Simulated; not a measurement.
# STM images of two layers of 1T-SbSI

Constant-current images of two layers of 1T-SbSI, simulated with PBE-D4, 18 × 18 k-points in the plane, at a sample bias of −1.5 V and +1.5 V. Heights count from the topmost atom.

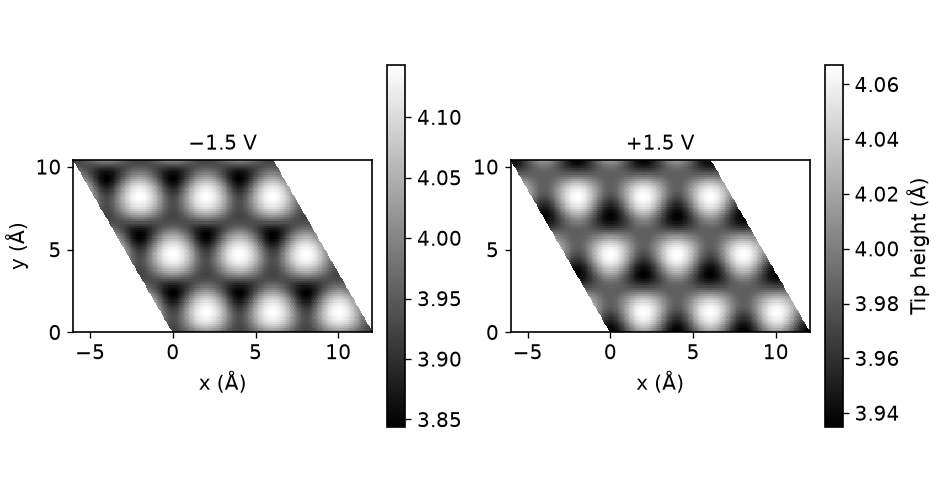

At −1.5 V, where electrons tunnel out of filled states of the sample, the tip stands highest over an S atom of the outermost layer, and its height varies by 0.30 Å. At +1.5 V, where electrons tunnel into empty states of the sample, the tip stands highest over an S atom of the outermost layer, and its height varies by 0.13 Å. Both polarities show the maximum at the same kind of site. The images rest on the density of states at the tip's centre (Tersoff–Hamann), without a real tip's shape or forces. Whether such a sheet can be made isn't tested here.

The run (SCF and DOS, PBE-D4, SbSI, 6 atoms, k-mesh 18×18×1, cutoff 420 eV) took 23 s on 4 threads of Arm Neoverse V2, shared host.
